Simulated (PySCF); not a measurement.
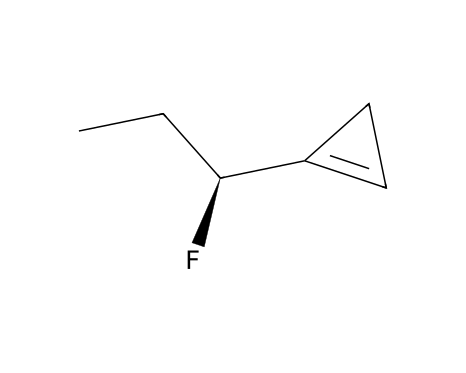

Structural formula above. Computed geometry: PBE0-D3(BJ)/def2-SVP optimisation. No frequency run is at hand to confirm it as a minimum.

What does the molecule look like in three dimensions?

Formula C6H9F. As SMILES it reads `CC[C@H](F)C1=CC1`. Independent rings (smallest set): 1 of 3 members. Among its groups: alkene, C–F bond. The point group is C1. Coordination, clear cases only: 3 C tetrahedral.

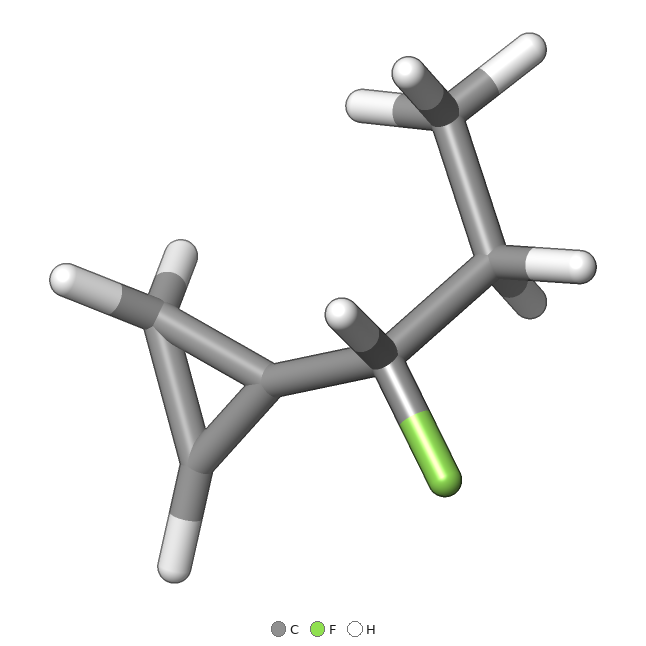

Run time: the PBE0-D3(BJ)/def2-SVP geometry optimisation behind this (16 atoms in its input) took 76 s on one thread of Arm Neoverse V2, with a peak memory of 0.62 GiB. The host was shared with other jobs, which can slow a run.
